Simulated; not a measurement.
# Fe2AuF6 (element-swapped structure, charge -1): how the settings move a single-point run

Question: which choices in the input matter for Fe2AuF6 (element-swapped structure, charge -1)?

Method: reference: DFT PBE, plane waves, PAW, scalar-relativistic, no spin polarisation.

1 further run of the same task is left out (it didn't finish).

## (1) Starting point

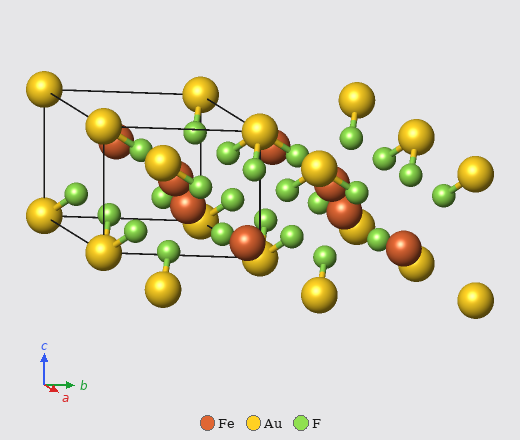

Start, viewed slightly off an axis; iron orange, gold amber, fluorine green. 2×2×1 cells are drawn. Atoms on the faces are drawn again on the opposite ones.

As a file:

```
CELL_PARAMETERS angstrom
2.47131 4.28044 0.00000
-2.47131 4.28044 0.00000
0.00000 0.00000 4.08954
ATOMIC_POSITIONS crystal
Fe 0.33330 0.33340 0.70000
Fe 0.66670 0.66660 0.30000
Au 0.00000 0.00000 0.00000
F 0.14800 0.70400 0.22000
F 0.14800 0.14800 0.22000
F 0.70400 0.14800 0.22000
F 0.85200 0.29600 0.78000
F 0.29600 0.85200 0.78000
F 0.85200 0.85200 0.78000
```

## (2) Baseline

Contents of input.yaml:

```yaml
crystal:
  lattice:
    - [2.471313, 4.280437, 0.0]
    - [-2.471313, 4.280437, 0.0]
    - [0.0, 0.0, 4.089539]
  atoms:
    - { symbol: Fe, position: [0.3333, 0.3334, 0.7] }
    - { symbol: Fe, position: [0.6667, 0.6666, 0.3] }
    - { symbol: Au, position: [0.0, 0.0, 0.0] }
    - { symbol: F, position: [0.148, 0.704, 0.22] }
    - { symbol: F, position: [0.148, 0.148, 0.22] }
    - { symbol: F, position: [0.704, 0.148, 0.22] }
    - { symbol: F, position: [0.852, 0.296, 0.78] }
    - { symbol: F, position: [0.296, 0.852, 0.78] }
    - { symbol: F, position: [0.852, 0.852, 0.78] }
  symmetry: { tolerance: 0.0003 }
kpoints:
  mp_grid: { grid: [4, 4, 5], shift: [0, 0, 0] }
magnetization:
  spin_polarized: false
scf:
  occupations: { method: fermi_dirac }
hamiltonian:
  pseudopotentials: { kind: paw }
  xc: pbe
total_charge: -1
basis:
  ecutwfc: 420
output:
  forces: true
  stress: true
  eigenvalues: true
```

Command:

```bash
> dft run input.yaml --threads 1 --pin off --max-ram 2560MiB --backend cpu --events-out ev --progress --plain --runs-dir out
```

Output (excerpt; [...] marks lines left out):

```text
Warning: the atoms were moved onto the symmetric positions of the space group found under crystal.symmetry.tolerance 3.0e-4 (fractional; no operation is sought that the atoms, as they stand in a round, miss by more than twice it, and no atom is moved by as much as it), and the run uses [...]
Warning: RAYON_NUM_THREADS=1 ignored (pool sized by the plan → 1); use --threads N
[...]
Pseudopotentials: kind: paw
Pseudopotential: Fe, paw, valence charge 16, recommended cutoff 420 eV (normal), Fe.paw
Pseudopotential: Au, paw, valence charge 19, recommended cutoff 420 eV (normal), Au.paw
Pseudopotential: F, paw, valence charge 7, recommended cutoff 420 eV (normal), F.paw
Functional definition: PBE
[...]
Crystal: 9 atoms, lattice volume = 86.521 Å³
[...]
SCF converged after 12 iterations
Free energy (F): -26901.929712 eV
[...]
E sigma→0 (E₀):  -26901.571538 eV
Entropy (-TS):   -0.716348 eV (-79.594 meV/atom)
Fermi energy:    15.728124 eV
[...]
--- Forces (eV/Å), atoms counted from 1 ---
  atom   1  Fe     0.00000000     0.00000000    -1.21874330
  atom   2  Fe    -0.00000000    -0.00000000     1.21874330
  atom   3  Au     0.00000000    -0.00000000     0.00000000
  atom   4  F     18.79171343   -10.84940081    15.36947386
  atom   5  F     -0.00000000    21.69880162    15.36947386
  atom   6  F    -18.79171343   -10.84940081    15.36947386
  atom   7  F    -18.79171343    10.84940081   -15.36947386
  atom   8  F     18.79171343    10.84940081   -15.36947386
[...]
--- Stress (GPa, compression-positive) ---
      180.145523      -0.000000       0.000000
        0.000000     180.145523       0.000000
       -0.000000       0.000000     182.240963
  P = ⅓ Tr σ = 180.8440 GPa (1808.440 kbar)
--- Band table (eV; the first three rows and the last of 14) ---
[...]
```

It took 3.2 s on 1 thread of Intel Xeon 6975P-C (Granite Rapids), shared host; peak memory 0.46 GiB.

## (3) Changed: chi_scale 0.1, ecutwfc 550 eV

input.yaml, as its differences from that of step 2:

```diff
@@ -22,2 +22,3 @@
   occupations: { method: fermi_dirac }
+  initial_density: { chi_scale: 0.1 }
 hamiltonian:
@@ -27,3 +28,3 @@
 basis:
-  ecutwfc: 420
+  ecutwfc: "550 eV"
 output:
```

Command:

```bash
> dft run input.yaml --threads 1 --pin off --max-ram 2560MiB --backend cpu --events-out ev --progress --plain --runs-dir out
```

Output (excerpt; [...] marks lines left out):

```text
Warning: the atoms were moved onto the symmetric positions of the space group found under crystal.symmetry.tolerance 3.0e-4 (fractional; no operation is sought that the atoms, as they stand in a round, miss by more than twice it, and no atom is moved by as much as it), and the run uses [...]
Warning: RAYON_NUM_THREADS=1 ignored (pool sized by the plan → 1); use --threads N
[...]
[... 3 set-up lines as earlier in the session ...]
[...]
  atom   2  Fe     0.00000000    -0.00000000     1.21869532
  atom   3  Au     0.00000000     0.00000000     0.00000000
  atom   4  F     18.78211569   -10.84385955    15.36204835
  atom   5  F      0.00000000    21.68771910    15.36204835
  atom   6  F    -18.78211569   -10.84385955    15.36204835
  atom   7  F    -18.78211569    10.84385955   -15.36204835
  atom   8  F     18.78211569    10.84385955   -15.36204835
[...]
--- Stress (GPa, compression-positive) ---
      180.064126       0.000000       0.000000
        0.000000     180.064126       0.000000
        0.000000       0.000000     182.156090
  P = ⅓ Tr σ = 180.7614 GPa (1807.614 kbar)
--- Band table (eV; the first three rows and the last of 14) ---
[...]
```

Wall time 5 s (1 thread of Intel Xeon 6975P-C (Granite Rapids), shared host); peak memory 0.47 GiB.

Changing the start and cutoff moves the energy by -6.5 meV/atom. More plane waves (550 against 420 eV) lower the energy, so the reference carries about that much basis error. Cost: 15 SCF cycles against 12, 5 s against 3.2 s.

(Part 1 of 3 ends here.)
